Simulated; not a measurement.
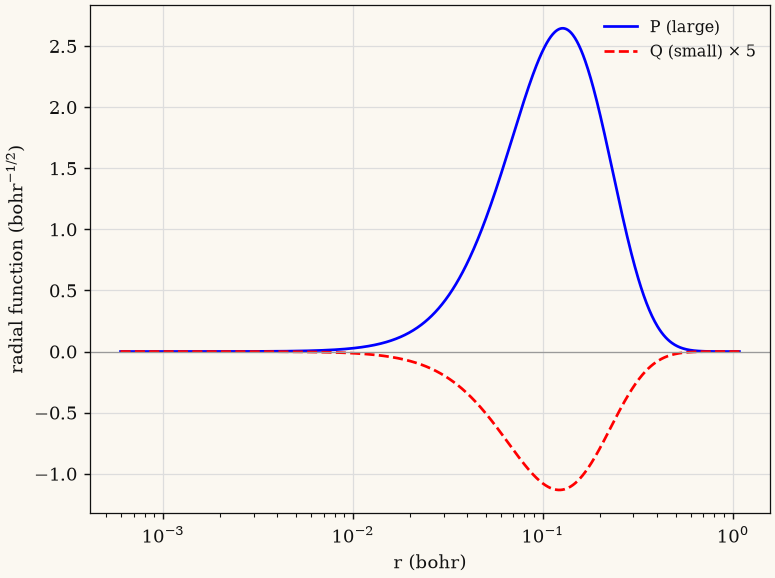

System: the Po⁵²⁺ ion, configuration [Ar] 3d10 4s2 4p2 (4p1/2: 2). Level of theory: Dirac Kohn-Sham, PBEsol, spin-unpolarised, spherical densities, point nucleus. Computed with the in-house radial solver.

The plot shows the large and small radial components of one occupied spinor.

Question: Which spinor (n, l, j) is it?

Answer: It is 3d5/2. The spinor has κ = −3: the large component has l = 2 and 0 radial nodes, the small one has l = 3. The small component carries 0.71 % of the norm; ⟨r⟩ = 0.153 bohr and the eigenvalue is −5349 eV. The nodes of P give n − l − 1 and its extent picks the shell; Q has as many nodes as P for κ < 0 and one more for κ > 0.

Timing: the run behind this took 0.14 s (wall time) on one thread (processor not recorded).
